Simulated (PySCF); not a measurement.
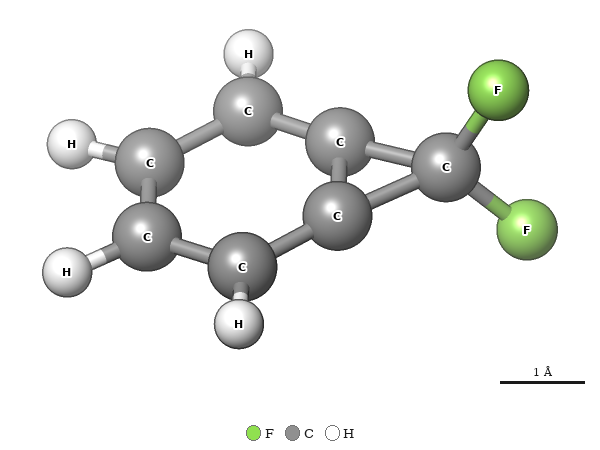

*The input geometry (ball-and-stick view, seen at a tilt).*

Bond lengths as drawn: C–C 1.37 to 1.47 Å, C–F 1.35 Å and C–H 1.08 Å.

## NMR shielding calculation of C7H4F2

- system: C7H4F2 (1,1-difluoro-cyclopropabenzene), SMILES FC1(F)c2ccccc21
- method: GIAO HCTH407/pcSseg-1 NMR shielding, non-relativistic, gas phase (PySCF 2.14.0)

The geometry comes from this level: GFN2-xTB. It belongs to a series of runs on one base structure; here: HCTH407/pcSseg-1; damp 0.1. Figures and captions count atoms from 1; the log counts them from 0 in places.

The input
```
{"job": {"kind": "nmr", "xc": "HCTH407", "basis": "pcSseg-1", "pop": true, "scf": {"damp": 0.1}}, "charge": 0, "multiplicity": 1}
F      2.871095    -0.237794     1.089391
C      2.074150    -0.097002     0.005386
F      2.889575    -0.030501    -1.071951
C      0.812744     0.652696     0.066509
C     -0.280850     1.469960     0.137449
C     -1.485617     0.763076     0.058987
C     -1.549973    -0.621256    -0.073870
C     -0.415768    -1.437739    -0.142034
C      0.748701    -0.725432    -0.066215
H     -0.249197     2.542540     0.243110
H     -2.412672     1.315460     0.104183
H     -2.524457    -1.084142    -0.126324
H     -0.482120    -2.509380    -0.242349
```

The first line tells a small driver script what to run in PySCF; the rest is the geometry in Å.

Run as:
```bash
OMP_NUM_THREADS=1 python <driver script> task.json out
```

Output
```
damping 0.10 in the first 6 cycles
final grid: 123152 points
cycle   1  E = -468.4807295761  dE =  1.581e+00  |g| = 8.276e-01  |ddm| = 3.918e+00
cycle   2  E = -468.3583179643  dE =  1.224e-01  |g| = 1.208e+00  |ddm| = 2.061e+00
cycle   3  E = -468.0791908187  dE =  2.791e-01  |g| = 1.692e+00  |ddm| = 2.854e+00
cycle   4  E = -466.8936974076  dE =  1.185e+00  |g| = 3.074e+00  |ddm| = 4.763e+00
cycle   5  E = -460.1839088543  dE =  6.710e+00  |g| = 5.257e+00  |ddm| = 8.680e+00
cycle   6  E = -383.6895576144  dE =  7.649e+01  |g| = 1.524e+01  |ddm| = 5.714e+01
cycle   7  E = -171.2586903655  dE =  2.124e+02  |g| = 2.361e+01  |ddm| = 1.264e+02
cycle   8  E = -438.1299509648  dE = -2.669e+02  |g| = 9.423e+00  |ddm| = 1.239e+02
cycle   9  E = -451.4342265423  dE = -1.330e+01  |g| = 8.541e+00  |ddm| = 6.336e+01
cycle  10  E = -454.1235242018  dE = -2.689e+00  |g| = 6.717e+00  |ddm| = 1.228e+01
cycle  11  E = -468.1794820723  dE = -1.406e+01  |g| = 1.371e+00  |ddm| = 1.262e+01
cycle  12  E = -468.4654065088  dE = -2.859e-01  |g| = 7.796e-01  |ddm| = 2.095e+00
cycle  13  E = -468.5728549335  dE = -1.074e-01  |g| = 3.410e-01  |ddm| = 6.882e-01
cycle  14  E = -468.5998690258  dE = -2.701e-02  |g| = 1.694e-01  |ddm| = 3.940e-01
cycle  15  E = -468.6057853009  dE = -5.916e-03  |g| = 6.785e-02  |ddm| = 2.041e-01
cycle  16  E = -468.6067369662  dE = -9.517e-04  |g| = 3.316e-02  |ddm| = 8.504e-02
cycle  17  E = -468.6070053472  dE = -2.684e-04  |g| = 9.361e-03  |ddm| = 4.035e-02
cycle  18  E = -468.6070286462  dE = -2.330e-05  |g| = 3.665e-03  |ddm| = 1.284e-02
cycle  19  E = -468.6070314720  dE = -2.826e-06  |g| = 6.989e-04  |ddm| = 3.872e-03
cycle  20  E = -468.6070315889  dE = -1.169e-07  |g| = 1.842e-04  |ddm| = 9.670e-04
cycle  21  E = -468.6070315937  dE = -4.716e-09  |g| = 1.203e-04  |ddm| = 2.512e-04
cycle  22  E = -468.6070315972  dE = -3.488e-09  |g| = 1.765e-05  |ddm| = 1.091e-04
cycle  23  E = -468.6070315972  dE = -8.515e-11  |g| = 5.602e-06  |ddm| = 2.707e-05
converged SCF energy = -468.6070315972

GIAO shielding tensors (ppm)
atom      isotropic    diamagn.    paramagn.     s11        s22        s33       span
  0 F      244.688     470.028    -225.340    147.527    278.620    307.916    160.389
  1 C       72.704     249.083    -176.379     48.718     57.076    112.320     63.602
  2 F      244.946     470.026    -225.080    147.519    279.166    308.153    160.634
  3 C       51.712     264.169    -212.457    -69.284     17.631    206.788    276.071
  4 C       68.522     250.565    -182.043    -14.086     41.158    178.494    192.580
  5 C       50.636     252.024    -201.388    -51.997     31.052    172.852    224.850
  6 C       50.660     252.007    -201.347    -51.906     31.008    172.877    224.783
  7 C       68.511     250.569    -182.057    -14.062     41.100    178.496    192.559
  8 C       51.688     264.177    -212.489    -69.332     17.714    206.683    276.015
  9 H       23.954      30.255      -6.301     20.303     25.466     26.092      5.789
 10 H       23.920      30.144      -6.223     20.705     24.076     26.980      6.275
 11 H       23.920      30.138      -6.218     20.704     24.080     26.977      6.272
 12 H       23.951      30.247      -6.297     20.301     25.465     26.086      5.785
```

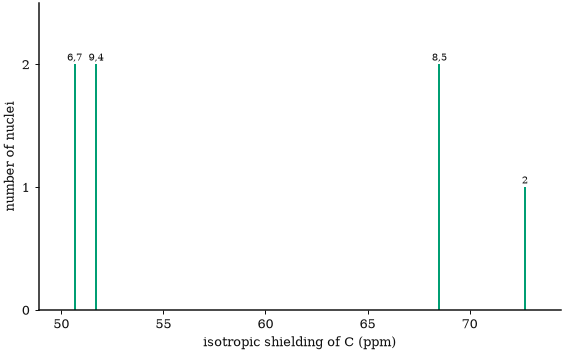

*Isotropic shieldings of the carbon nuclei in this fixed geometry, labelled by atom number; shielding grows to the right, so chemical shift grows to the left.*

The least shielded is C6 (50.6 ppm), the most shielded C2 (72.7 ppm).

Summary

```csv
quantity,value
outcome,converged
total energy,−468.607032 hartree
HOMO,−7.15 eV
LUMO,−2.28 eV
dipole moment,3.30 D
"isotropic shielding, F",244.7 to 244.9 ppm
"isotropic shielding, C",50.6 to 72.7 ppm
"isotropic shielding, H",23.9 ppm
hardware,"1 CPU thread, shared host"
wall time,48 s
peak memory,0.78 GiB
```

Notes

Settings noted for this run: HCTH407/pcSseg-1; damp 0.1.

Hardware used: one thread of Intel Xeon Platinum 8488C. The machine was shared with other jobs.
